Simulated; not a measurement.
# B on Pd(100): the work function

The potential energy of an electron, averaged over planes parallel to the surface, for a clean slab of Pd(100) and one with B on its upper face (PBE). Zero is each slab's Fermi level.

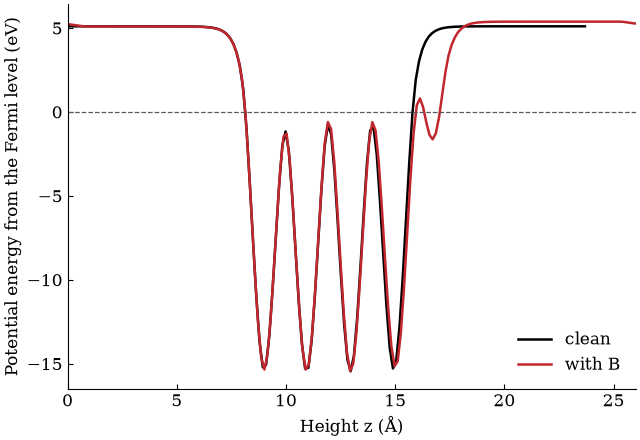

There is one B atom to 15.1 Å² of surface. B raises the work function of the covered face from 5.10 to 5.38 eV; the bare lower face of the same slab stays at 5.09 eV. A rise means that the layer carries a dipole with its negative end outwards, of 0.02 e Å for each adsorbate. The slopes at the cell's edges are the counter-step of the dipole correction.

Values given without a source come from calculations.

Wall times of the underlying runs (PBE, cutoff 420 eV), all on 4 threads of Arm Neoverse V2, shared host:

| run | formula | atoms | k-mesh | wall time |
| --- | --- | --- | --- | --- |
| relaxation of atoms | Pd | 4 | 11×11×1 | 11 s |
| relaxation of atoms and DOS | BPd8 | 18 | 6×6×1 | 4.4 min |
